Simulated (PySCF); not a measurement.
## IrSe: single-point calculation

System: IrSe, multiplicity 2.
Method: UHF/crenbl, TDHF (PySCF 2.14.0).

The run did not end well.

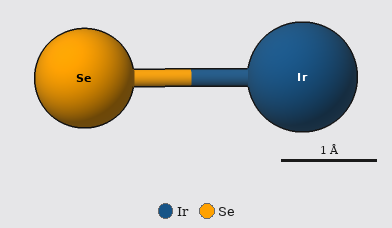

The structure (ball-and-stick view, seen on its broad side). Sticks mark near contacts.

Outcome:

- outcome: ended with an error
- SCF energy: −235.241028 hartree
- ⟨S²⟩: 1.830
- hardware: 1 CPU thread, shared host
- wall time: 3.3 s

What went wrong:

The run ended with an error: “This error is often caused by a problematic SCF solution, such as a saddle-point solution.”

Input:
```python
from pyscf import gto, scf, tdscf

mol = gto.M(
    atom='Ir 0 0 0; Se 0 0 2.3',
    basis='crenbl',
    ecp={'Ir': 'crenbl', 'Se': 'crenbl'},
    charge=0,
    spin=1,
    symmetry=True,
    verbose=4,
)
mf = scf.UHF(mol)
mf.level_shift = 0.3
mf.kernel()
td = tdscf.TDHF(mf)
td.nstates = 3
td.kernel()
td.analyze(verbose=3)
mf.dip_moment()
print('orbital energies (hartree):', [e[max(0, n-3):n+3].round(4) for e, n in zip(mf.mo_energy, mol.nelec)])
```

Launch command:
```bash
OMP_NUM_THREADS=1 python input.py
```

The program's output:
```
PySCF version 2.14.0

[INPUT] verbose = 4
[INPUT] num. atoms = 2
[INPUT] num. electrons = 33
[INPUT] charge = 0
[INPUT] spin (= nelec alpha-beta = 2S) = 1
[INPUT] symmetry True subgroup None
[INPUT] Mole.unit = angstrom
[INPUT] Symbol           X                Y                Z      unit          X                Y                Z       unit  Magmom
[INPUT]  1 Ir     0.000000000000   0.000000000000   0.000000000000 AA    0.000000000000   0.000000000000   0.000000000000 Bohr   0.0
[INPUT]  2 Se     0.000000000000   0.000000000000   2.300000000000 AA    0.000000000000   0.000000000000   4.346370086500 Bohr   0.0

nuclear repulsion = 62.5809571174957
point group symmetry = Coov
symmetry origin: [0.         0.         1.33132057]
symmetry axis x: [1. 0. 0.]
symmetry axis y: [0. 1. 0.]
symmetry axis z: [0. 0. 1.]
num. orbitals of irrep A1 = 24
num. orbitals of irrep E1x = 16
num. orbitals of irrep E1y = 16
num. orbitals of irrep E2x = 8
num. orbitals of irrep E2y = 8
number of shells = 24
number of NR pGTOs = 72
number of NR cGTOs = 72
basis = crenbl
ecp = {'Ir': 'crenbl', 'Se': 'crenbl'}

******** <class 'pyscf.scf.uhf_symm.SymAdaptedUHF'> ********
method = SymAdaptedUHF
initial guess = minao
damping factor = 0
level_shift factor = 0.3
DIIS = <class 'pyscf.scf.diis.CDIIS'>
diis_start_cycle = 1
diis_space = 8
diis_damp = 0
SCF conv_tol = 1e-09
SCF conv_tol_grad = None
SCF max_cycles = 50
direct_scf = True
direct_scf_tol = 1e-13
number electrons alpha = 17  beta = 16
Freeze 0 electrons in irreps []
    33 free electrons in irreps A1 E1x E1y E2x E2y
Set gradient conv threshold to 3.16228e-05
init E= -206.037040264765
alpha HOMO (E1x) = -0.380453329157817  LUMO (E1x) = -0.380453329157817
beta  HOMO (A1) = -0.385986135590362  LUMO (E1x) = -0.380453329157817

WARN: HOMO -0.380453329157817 >= LUMO -0.380453329157817

WARN: alpha-E1x HOMO -0.380453329157817 > system LUMO -0.380453329157817

WARN: alpha-E1y LUMO -0.380453329157817 < system HOMO -0.380453329157817

WARN: beta-E1x LUMO -0.380453329157817 < system HOMO -0.380453329157817

WARN: beta-E1y LUMO -0.380453329157817 < system HOMO -0.380453329157817

cycle= 1 E= -234.516642601322  delta_E= -28.5  |g|= 1.41  |ddm|=  114
alpha HOMO (E2x) = 0.117779739517581  LUMO (E2x) = 0.117779739517581
beta  HOMO (E2x) = 0.121247473536568  LUMO (E1x) = 0.349660192921045

WARN: HOMO 0.121247473536568 >= LUMO 0.117779739517581

WARN: alpha-E2x HOMO 0.117779739517581 > system LUMO 0.117779739517581

WARN: alpha-E2y LUMO 0.117779739517581 < system HOMO 0.121247473536568

WARN: beta-E2x HOMO 0.121247473536568 > system LUMO 0.117779739517581

WARN: beta-E2y HOMO 0.121247473536568 > system LUMO 0.117779739517581

cycle= 2 E= -234.598370730853  delta_E= -0.0817  |g|= 1.25  |ddm|= 6.13
alpha HOMO (E1x) = -0.331323755826372  LUMO (A1) = -0.309078482310391
beta  HOMO (E1x) = -0.300471409762344  LUMO (E1x) = 0.274728067853061

WARN: HOMO -0.300471409762344 >= LUMO -0.309078482310391

WARN: alpha-A1 LUMO -0.309078482310391 < system HOMO -0.300471409762344

WARN: beta-A1 HOMO -0.309572462496681 > system LUMO -0.309078482310391

WARN: beta-E1x HOMO -0.300471409762344 > system LUMO -0.309078482310391

WARN: beta-E1y HOMO -0.300471409762344 > system LUMO -0.309078482310391

cycle= 3 E= -235.184075094134  delta_E= -0.586  |g|= 0.174  |ddm|= 5.31
alpha HOMO (E1x) = -0.334423051999628  LUMO (A1) = 0.282230398754732
beta  HOMO (E1x) = -0.314203278310074  LUMO (A1) = 0.312901094653006
  HOMO = -0.31420327831  LUMO = 0.282230398755  gap/eV = 16.22979
cycle= 4 E= -235.213007027248  delta_E= -0.0289  |g|= 0.0852  |ddm|= 0.836
alpha HOMO (E1x) = -0.33837336572417  LUMO (A1) = 0.291310592061381
beta  HOMO (E1x) = -0.310289162731933  LUMO (A1) = 0.315323202921818
  HOMO = -0.310289162732  LUMO = 0.291310592061  gap/eV = 16.37036
cycle= 5 E= -235.22587363392  delta_E= -0.0129  |g|= 0.0578  |ddm|= 0.718
alpha HOMO (E1x) = -0.340138636431362  LUMO (A1) = 0.293673671478111
beta  HOMO (E1x) = -0.310598480364339  LUMO (A1) = 0.31286451368072
  HOMO = -0.310598480364  LUMO = 0.293673671478  gap/eV = 16.44308
cycle= 6 E= -235.233407197093  delta_E= -0.00753  |g|= 0.037  |ddm|= 0.733
alpha HOMO (E1x) = -0.339579947047776  LUMO (A1) = 0.289615142745287
beta  HOMO (E1x) = -0.312282438603049  LUMO (A1) = 0.309341813496313
  HOMO = -0.312282438603  LUMO = 0.289615142745  gap/eV = 16.37847
cycle= 7 E= -235.237615278578  delta_E= -0.00421  |g|= 0.0205  |ddm|= 0.684
alpha HOMO (E1x) = -0.340929821146589  LUMO (A1) = 0.287723246985724
beta  HOMO (E1x) = -0.314132358466437  LUMO (A1) = 0.308785891089551
  HOMO = -0.314132358466  LUMO = 0.287723246986  gap/eV = 16.37733
cycle= 8 E= -235.239227052716  delta_E= -0.00161  |g|= 0.014  |ddm|= 0.365
alpha HOMO (E1x) = -0.342056490668901  LUMO (A1) = 0.28791243294606
beta  HOMO (E1x) = -0.314758356864913  LUMO (A1) = 0.308878787254756
  HOMO = -0.314758356865  LUMO = 0.287912432946  gap/eV = 16.39951
cycle= 9 E= -235.240126825923  delta_E= -0.0009  |g|= 0.00838  |ddm|= 0.271
alpha HOMO (E1x) = -0.342566459476603  LUMO (A1) = 0.287311313888315
beta  HOMO (E1x) = -0.315498178975498  LUMO (A1) = 0.307993829662603
  HOMO = -0.315498178975  LUMO = 0.287311313888  gap/eV = 16.40328
cycle= 10 E= -235.240483195233  delta_E= -0.000356  |g|= 0.00589  |ddm|= 0.165
alpha HOMO (E1x) = -0.343688800701239  LUMO (A1) = 0.28807643863729
beta  HOMO (E1x) = -0.31607897450602  LUMO (A1) = 0.307702820141919
  HOMO = -0.316078974506  LUMO = 0.288076438637  gap/eV = 16.43991
cycle= 11 E= -235.240664946528  delta_E= -0.000182  |g|= 0.00391  |ddm|= 0.094
alpha HOMO (E1x) = -0.344164455812785  LUMO (A1) = 0.288789730784771
beta  HOMO (E1x) = -0.316189966450587  LUMO (A1) = 0.307794819708441
  HOMO = -0.316189966451  LUMO = 0.288789730785  gap/eV = 16.46234
cycle= 12 E= -235.240763934882  delta_E= -9.9e-05  |g|= 0.00298  |ddm|= 0.0589
alpha HOMO (E1x) = -0.34521780967913  LUMO (A1) = 0.289691756952362
beta  HOMO (E1x) = -0.316708529528567  LUMO (A1) = 0.308081253824795
  HOMO = -0.316708529529  LUMO = 0.289691756952  gap/eV = 16.50099
cycle= 13 E= -235.240833539252  delta_E= -6.96e-05  |g|= 0.00254  |ddm|= 0.047
alpha HOMO (E1x) = -0.345703746443829  LUMO (A1) = 0.290333936041848
beta  HOMO (E1x) = -0.316899285176324  LUMO (A1) = 0.308376617990453
  HOMO = -0.316899285176  LUMO = 0.290333936042  gap/eV = 16.52366
cycle= 14 E= -235.24088650004  delta_E= -5.3e-05  |g|= 0.00216  |ddm|= 0.0387
alpha HOMO (E1x) = -0.346864012016577  LUMO (A1) = 0.291835898376464
beta  HOMO (E1x) = -0.317361206193095  LUMO (A1) = 0.309441218586457
  HOMO = -0.317361206193  LUMO = 0.291835898376  gap/eV = 16.57710
cycle= 15 E= -235.24094617929  delta_E= -5.97e-05  |g|= 0.00293  |ddm|= 0.0696
alpha HOMO (E1x) = -0.346895257611709  LUMO (A1) = 0.291802162201611
beta  HOMO (E1x) = -0.317445237564957  LUMO (A1) = 0.309439248214093
  HOMO = -0.317445237565  LUMO = 0.291802162202  gap/eV = 16.57847
cycle= 16 E= -235.24097012129  delta_E= -2.39e-05  |g|= 0.0018  |ddm|= 0.0205
alpha HOMO (E1x) = -0.347742170711142  LUMO (A1) = 0.293005929515995
beta  HOMO (E1x) = -0.317903198482872  LUMO (A1) = 0.310482163351811
  HOMO = -0.317903198483  LUMO = 0.293005929516  gap/eV = 16.62368
cycle= 17 E= -235.240999012626  delta_E= -2.89e-05  |g|= 0.00252  |ddm|= 0.0577
alpha HOMO (E1x) = -0.347951424944657  LUMO (A1) = 0.293391423323163
beta  HOMO (E1x) = -0.318049949989746  LUMO (A1) = 0.310913258007917
  HOMO = -0.31804994999  LUMO = 0.293391423323  gap/eV = 16.63817
cycle= 18 E= -235.241014629317  delta_E= -1.56e-05  |g|= 0.00212  |ddm|= 0.0356
alpha HOMO (E1x) = -0.348011837659636  LUMO (A1) = 0.293514694535574
beta  HOMO (E1x) = -0.318123486177134  LUMO (A1) = 0.311056603350257
  HOMO = -0.318123486177  LUMO = 0.293514694536  gap/eV = 16.64352
cycle= 19 E= -235.241021809835  delta_E= -7.18e-06  |g|= 0.00132  |ddm|= 0.0177
alpha HOMO (E1x) = -0.348188638752576  LUMO (A1) = 0.293905659311096
beta  HOMO (E1x) = -0.318241663075964  LUMO (A1) = 0.311388566791859
  HOMO = -0.318241663076  LUMO = 0.293905659311  gap/eV = 16.65738
cycle= 20 E= -235.241025407416  delta_E= -3.6e-06  |g|= 0.0013  |ddm|= 0.0215
alpha HOMO (E1x) = -0.348188834801905  LUMO (A1) = 0.29391325988434
beta  HOMO (E1x) = -0.318220189990361  LUMO (A1) = 0.311397413503184
  HOMO = -0.31822018999  LUMO = 0.293913259884  gap/eV = 16.65700
cycle= 21 E= -235.241026871365  delta_E= -1.46e-06  |g|= 0.000759  |ddm|= 0.00702
alpha HOMO (E1x) = -0.348237290128698  LUMO (A1) = 0.294003538418248
beta  HOMO (E1x) = -0.318270833944462  LUMO (A1) = 0.311444158929911
  HOMO = -0.318270833944  LUMO = 0.294003538418  gap/eV = 16.66083
cycle= 22 E= -235.241027393823  delta_E= -5.22e-07  |g|= 0.000471  |ddm|= 0.0053
alpha HOMO (E1x) = -0.348235109478737  LUMO (A1) = 0.294009713253923
beta  HOMO (E1x) = -0.318251850399581  LUMO (A1) = 0.311456619231254
  HOMO = -0.3182518504  LUMO = 0.294009713254  gap/eV = 16.66049
cycle= 23 E= -235.241027557743  delta_E= -1.64e-07  |g|= 0.000252  |ddm|= 0.00231
alpha HOMO (E1x) = -0.348237643447672  LUMO (A1) = 0.294014827901922
beta  HOMO (E1x) = -0.318243929592983  LUMO (A1) = 0.311459320505243
  HOMO = -0.318243929593  LUMO = 0.294014827902  gap/eV = 16.66041
cycle= 24 E= -235.241027603994  delta_E= -4.63e-08  |g|= 0.000125  |ddm|= 0.000891
alpha HOMO (E1x) = -0.348236902909912  LUMO (A1) = 0.294020069740078
beta  HOMO (E1x) = -0.31824286602507  LUMO (A1) = 0.311463596919575
  HOMO = -0.318242866025  LUMO = 0.29402006974  gap/eV = 16.66052
cycle= 25 E= -235.241027617868  delta_E= -1.39e-08  |g|= 6.42e-05  |ddm|= 0.000687
alpha HOMO (E1x) = -0.348237880762015  LUMO (A1) = 0.294023191577167
beta  HOMO (E1x) = -0.318243738881268  LUMO (A1) = 0.311465407247808
  HOMO = -0.318243738881  LUMO = 0.294023191577  gap/eV = 16.66063
cycle= 26 E= -235.241027622305  delta_E= -4.44e-09  |g|= 3.39e-05  |ddm|= 0.000512
alpha HOMO (E1x) = -0.348238982004815  LUMO (A1) = 0.294027552905815
beta  HOMO (E1x) = -0.318243923552706  LUMO (A1) = 0.311468992359032
  HOMO = -0.318243923553  LUMO = 0.294027552906  gap/eV = 16.66076
cycle= 27 E= -235.241027623809  delta_E= -1.5e-09  |g|= 2.37e-05  |ddm|= 0.000463
alpha HOMO (E1x) = -0.348239609945896  LUMO (A1) = 0.294029800546791
beta  HOMO (E1x) = -0.318244385257579  LUMO (A1) = 0.311470995924146
  HOMO = -0.318244385258  LUMO = 0.294029800547  gap/eV = 16.66083
cycle= 28 E= -235.241027624368  delta_E= -5.58e-10  |g|= 1.69e-05  |ddm|= 0.000306
```

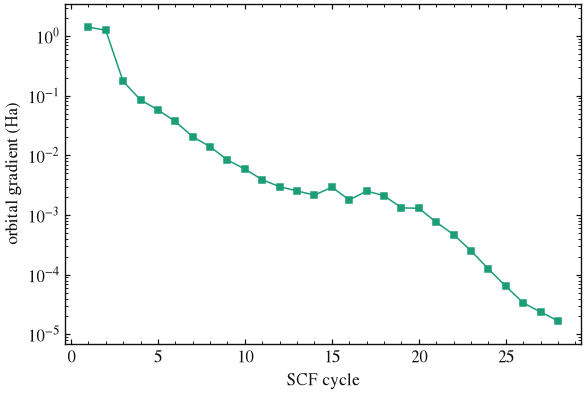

Convergence of the self-consistent field: orbital gradient against the SCF cycle. The run ended after 28 cycles.

```
alpha HOMO (E1x) = -0.348238361049588  LUMO (A1) = -0.00597559579281359
beta  HOMO (E1x) = -0.318245561094733  LUMO (A1) = 0.0114668166886522
  HOMO = -0.318245561095  LUMO = -0.00597559579281  gap/eV = 8.49730
Extra cycle  E= -235.241027624378  delta_E= -1.09e-11  |g|= 2.29e-05  |ddm|= 0.000165
converged SCF energy = -235.241027624378  <S^2> = 1.8296934  2S+1 = 2.8842284

******** <class 'pyscf.tdscf.uhf.TDHF'> for <class 'pyscf.scf.uhf_symm.SymAdaptedUHF'> ********
nstates = 3
deg_eia_thresh = 1.000e-03
wfnsym = None
conv_tol = 1e-05
eigh lindep = 1e-12
eigh level_shift = 0
eigh max_cycle = 100

During handling of the above exception, another exception occurred:

RuntimeError: This error is often caused by a problematic SCF solution, such as a saddle-point solution.
```

Hardware: one thread of Arm Neoverse N1. The machine was shared with other jobs.
